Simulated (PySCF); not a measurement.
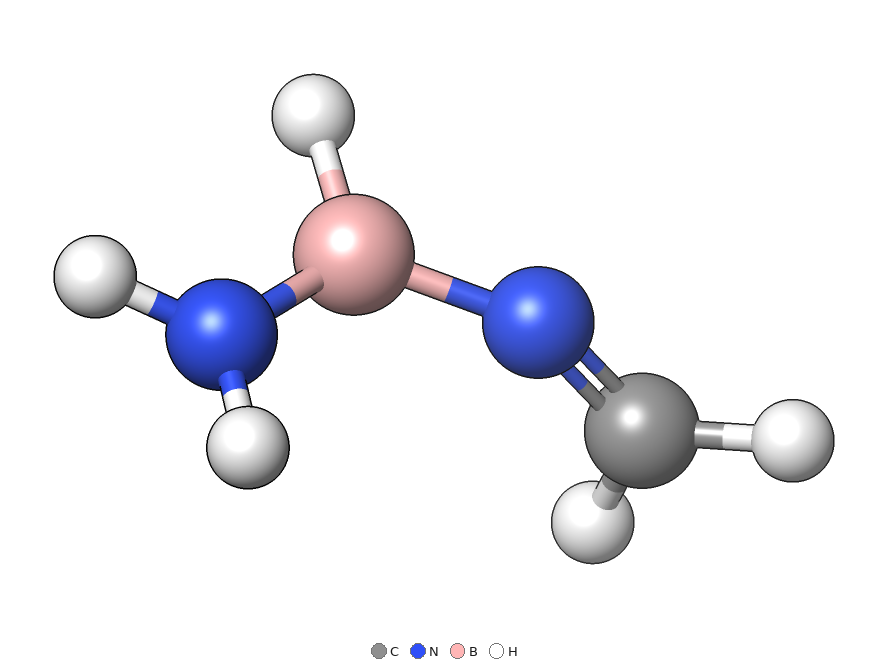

Computed geometry: PBE0-D3(BJ)/def2-SVP optimisation. No frequency run is at hand to confirm it as a minimum.

Draw it as a skeletal formula.

SMILES: C=NBN

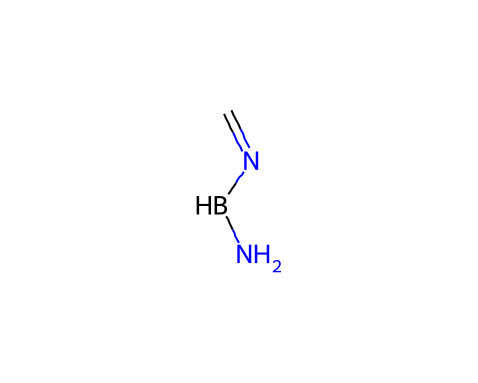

The PBE0-D3(BJ)/def2-SVP geometry optimisation behind this (9 atoms in its input) took 17 s of wall time on one thread (processor not recorded).
